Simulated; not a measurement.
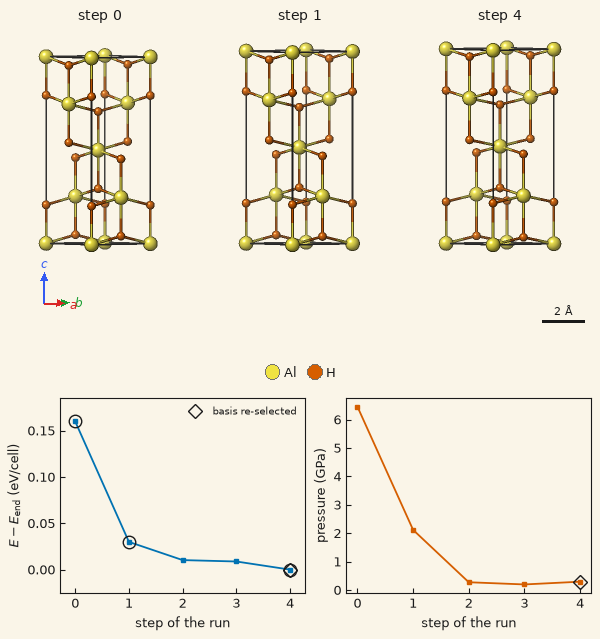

Frames of a relaxation of solid AlH2 (built on the anatase_141 type) (coarse preliminary run), marked on the history of the run. Style: ball-and-stick. Shown: the conventional cell (2 times the calculation's cell), from a free direction. Lengths and directions refer to the drawn axes.

Case: anatase type (I4_1/amd, No. 141).

Theory: DFT PBE, scalar-relativistic, plane waves, PAW. Set-up: plane-wave cutoff 420 eV; k-point mesh 6 × 6 × 6; occupations gaussian; smearing width 0.1 eV; no spin polarisation; cell and atoms relaxed; force threshold 0.04 eV/Å; at most 70 steps.

> Describe the path.

After 3 accepted moves (4 points after the start) the energy has fallen by 0.160 eV per cell of the calculation. The largest force component goes from 0.3 to 0.0088 eV/Å. Pressure: 6.45 GPa at the start and 0.29 GPa at the end. At 1 point the geometry stayed and the basis and grid were re-selected for the new cell (energy shift of 8.8 meV per cell of the calculation at most each time). The largest moves relative to the cell, 0.070 Å, are those of H atoms. Al stays in place. The drawn cell changes as follows: a = b 3.562 → 3.683 Å (+3.4 %), c 8.952 → 9.324 Å (+4.2 %); the volume changes by +11.3 %. Some distances before and after: Al–H 1.850 → 1.997 Å, Al–H 1.823 → 1.871 Å. Among the angles between lasting bonds that change: Al–H–Al 155.4° → 159.4°, H–Al–H 155.4° → 159.4°. The space group stays I4_1/amd (No. 141). Energy changes below include the shifts from bases selected anew. From step 0 to 1: H atoms move most (0.02 Å), volume +7.3 %, energy −0.130 eV per cell of the calculation. From step 1 to 4: H atoms move most (0.05 Å), volume +3.8 %, energy −29.9 meV per cell of the calculation.

Time and hardware: the PBE cell relaxation behind this (6 atoms in its input) took 3.7 s of wall time on one thread of Intel Xeon 6975P-C (Granite Rapids), with a peak memory of 0.37 GiB. The command was `dft run input.yaml --threads 1 --pin off --max-ram 2560MiB --backend cpu --events-out ev --progress --plain --runs-dir out`. The host was shared with other jobs. The program was a development build.
